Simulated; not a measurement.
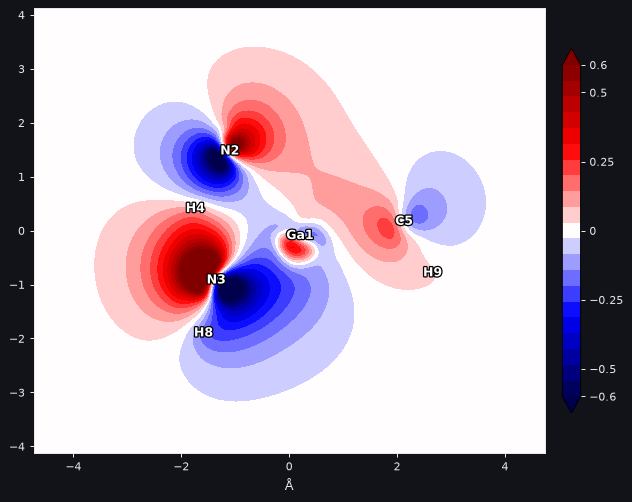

The picture shows: CH$_{7}$GaN$_{2}$. The HOMO−1 on the plane of atoms N2, Ga1 and N3 (values in Å⁻³ᐟ²; the overall sign is arbitrary).

A transition-state structure; geometry: PBE0-D4/def2-TZVP.

Method: RKS PBE0-D4/def2-TZVPP.

The calculation's input:

```
crystal:
  periodic: [false, false, false]
  atoms:
    - {symbol: Ga, position_ang: [-0.408976, 0.088007, -0.177572]}
    - {symbol: N, position_ang: [1.497360, -0.564693, -0.498809]}
    - {symbol: N, position_ang: [-0.431907, -0.269536, -1.905119]}
    - {symbol: H, position_ang: [0.867852, -0.597614, -1.570154]}
    - {symbol: C, position_ang: [-1.025976, 0.647967, 1.578586]}
    - {symbol: H, position_ang: [2.277835, 0.078412, -0.465377]}
    - {symbol: H, position_ang: [1.805983, -1.459391, -0.140888]}
    - {symbol: H, position_ang: [-1.165274, -0.189823, -2.593174]}
    - {symbol: H, position_ang: [-2.069200, 0.962983, 1.545930]}
    - {symbol: H, position_ang: [-0.418312, 1.479956, 1.939125]}
    - {symbol: H, position_ang: [-0.929385, -0.176266, 2.287653]}
basis:
  gaussian: {orbitals: def2-TZVPP}
hamiltonian: {xc: pbe0, dispersion: d4}
output: {orbitals: {seedname: orbitals}}
```

Command:

```sh
dft run in.yaml --threads 4 --pin off --events-out ev --progress --plain --max-ram 9574MiB
```

> Where does this orbital lie, and at what energy?

By Hirshfeld shares it lies mainly on N3 (about 50 %), N2 (about 15 %) and Ga1 (about 15 %). Its energy is −6.55 eV.

Cost: a run of the PBE0-D4/def2-TZVPP calculation behind this (11 atoms in its input) took 2.4 s (wall time) on 4 threads of Arm Neoverse V2. The host was shared with other jobs. The program was a development build.
